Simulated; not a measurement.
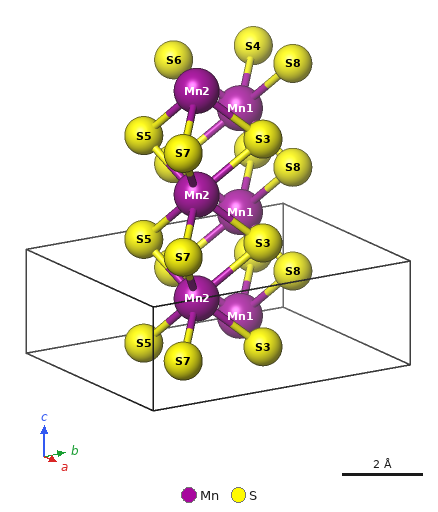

This is the input geometry for a relaxation of crystalline MnS3 (built on the Ni3Sn (D0_19)_194 type) (coarse preliminary run). Style: ball-and-stick. Shown: the cell of the calculation, repeated 1 × 1 × 3 with one cell outlined, slightly off an axis.

Case: Ni3Sn (D0_19) type (P6_3/mmc, No. 194).

Level of theory: DFT PBE, scalar-relativistic, plane waves, PAW.

The input:
```yaml
crystal:
  lattice:
    - [9.8938452474, 0.0, 0.0]
    - [-4.9469226237, 8.5683213254, 0.0]
    - [0.0, 0.0, 2.6571115526]
  atoms:
    - { symbol: Mn, position: [0.3333333333, 0.6666666667, 0.25], spin: 0.44 }
    - { symbol: Mn, position: [0.6666666667, 0.3333333333, 0.75], spin: 0.44 }
    - { symbol: S, position: [0.7701147303, 0.5402294606, 0.25] }
    - { symbol: S, position: [0.2298852697, 0.7701147303, 0.75] }
    - { symbol: S, position: [0.4597705394, 0.2298852697, 0.25] }
    - { symbol: S, position: [0.2298852697, 0.4597705394, 0.75] }
    - { symbol: S, position: [0.7701147303, 0.2298852697, 0.25] }
    - { symbol: S, position: [0.5402294606, 0.7701147303, 0.75] }
basis:
  ecutwfc: 420
kpoints:
  mp_grid: { grid: [3, 3, 6] }
hamiltonian:
  xc: pbe
scf:
  occupations: { method: gaussian, width: 0.1 }
  lower_state_search: "off"
output:
  forces: true
  stress: true
  eigenvalues: true
  populations: true
magnetization:
  spin_polarized: true
relax:
  adjacent_minimum: "off"
  f_tol: 0.04
  max_steps: 70
  cell: { stress_tol: 0.4 }
```

Launched with:
```bash
dft run input.yaml --threads 1 --pin off --max-ram 2560MiB --backend cpu --events-out ev --progress --plain --runs-dir out
```

Question: Where does the relaxation end?

Answer: The largest moves relative to the cell, 0.014 Å, are those of S3, S4, S5, S6, S7 and S8. S7 goes along [1 −1 0]. Mn stays in place. Cell: a = b 9.894 → 9.930 Å (+0.4 %), c 2.657 → 2.631 Å (−1.0 %). Volume −0.3 %. Some distances before and after: Mn1–Mn1 2.657 → 2.631 Å, Mn1–S4 2.215 → 2.224 Å. The space group stays P6_3/mmc (No. 194). The energy falls by 12.5 meV per cell of the calculation in 2 accepted moves (3 points after the start). The largest force component goes from 0.19 to 0.011 eV/Å. The pressure goes from 0.47 to 0.00 GPa. At 1 point the geometry stayed and the basis and grid were re-selected for the new cell (energy shift of less than 0.05 meV per cell of the calculation at most each time). Cost: 87 s on 1 thread of Arm Neoverse V2, on a shared host, peak memory 0.58 GiB.

Step by step:

```tsv
step	E − E(0), meV/atom	largest force component, eV/Å	pressure, GPa	volume, Å³/atom	note
0	0.00	0.1926	0.47	28.157	
1	-1.31	0.0596	0.10	28.110	
2	-1.57	0.0111	0.00	28.086	
3	-1.57	0.0111	0.00	28.086	same geometry, new basis
```

The structure at the end:

```
CELL_PARAMETERS angstrom
9.93044 0.00000 0.00000
-4.96522 8.60001 0.00000
0.00000 0.00000 2.63094
ATOMIC_POSITIONS crystal
Mn 0.33333 0.66667 0.25000
Mn 0.66667 0.33333 0.75000
S 0.77092 0.54183 0.25000
S 0.22908 0.77092 0.75000
S 0.45817 0.22908 0.25000
S 0.22908 0.45817 0.75000
S 0.77092 0.22908 0.25000
S 0.54183 0.77092 0.75000
```

The end point in the same view:

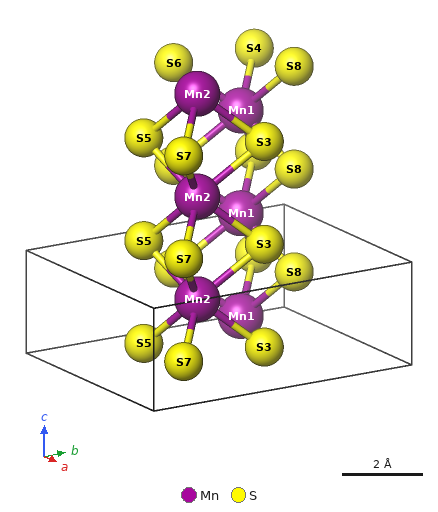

Limits of the set-up: the k-point mesh is coarse for a cell with partly filled bands; layers or molecules are held without a dispersion correction, so their spacing is unreliable.
